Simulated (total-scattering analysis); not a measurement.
# Pair function of liquid P

64 atoms of liquid P at 900 K were simulated by ab initio molecular dynamics, DFT, PBE, plane waves, PAW, Langevin thermostat, no spin, fixed volume, run in the unnamed code. The density is 1.87 g/cm³. All curves are averages over 0.8 ps. That is long enough for bond lengths and angles, too short for slow changes of the network. How it was made: a classical melt of Si with the elements renamed and the cell rescaled, rescaled to the set density and run at 1170 K first.

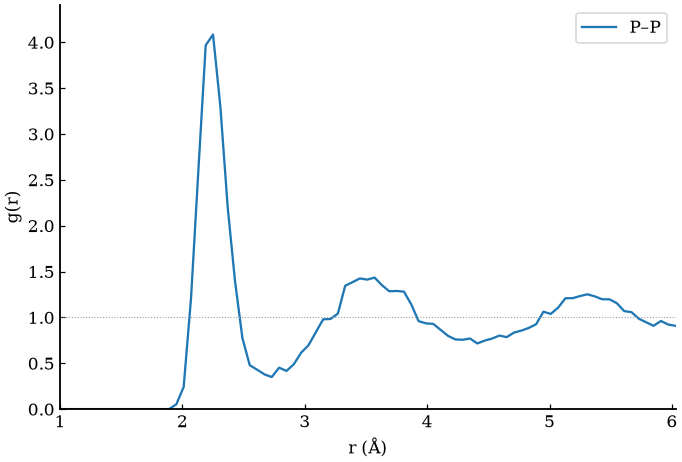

The P–P curve has its first peak at 2.23 Å and its first minimum at 2.72 Å. Counting up to there gives 3.00 P atoms around each P. g(r) doesn't fall to zero there (it stays at 0.39), so the count depends somewhat on where the shell is taken to end.

Measured cost: 68 min on 4 threads of Arm Neoverse V2, shared host (unnamed code, dynamics stopped short of 565 steps, PBE, P, 64 atoms, k-mesh 1×1×1, cutoff 420 eV).
